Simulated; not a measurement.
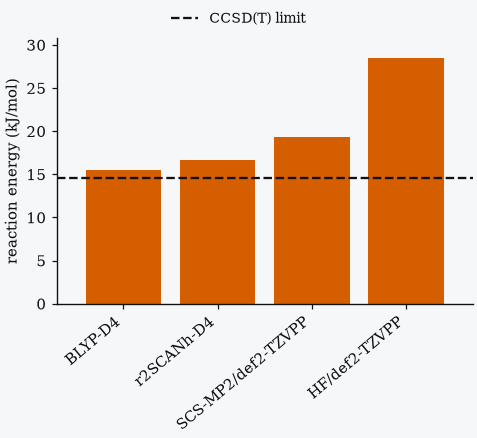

Electronic reaction energy of SiH₃O₃Cl (O[Si](O)(O)Cl) + HCl (Cl) → SiH₂O₂Cl₂ (O[Si](O)(Cl)Cl) + H₂O (O) (SMILES in brackets) at several levels (functionals in def2-TZVPP unless a basis is named), isolated molecules at PBE0-D4 triple-zeta geometries, minima by their frequencies, no zero-point or thermal terms. The line is frozen-core CCSD(T) at the basis limit (MP2 extrapolated from triple and quadruple zeta, plus CCSD(T) less MP2 in a smaller set). The distance of SCS-MP2/def2-TZVPP to the limit includes basis error. The limit lies 6.2 kJ/mol from CCSD(T)/def2-TZVPP, so the line itself is uncertain by a part of that.

**What do zero-point energy and temperature add?**

Zero-point change 5.2 kJ/mol; at 298.15 K and 1 bar the CCSD(T) limit plus thermal terms gives an enthalpy of reaction of 20.4 and a free energy of 16.3 kJ/mol (harmonic PBE0-D4 modes, ideal gas).

**What range do the values span, the line included?**

From 14.6 kJ/mol (CCSD(T) limit) to 28.5 kJ/mol (HF/def2-TZVPP).
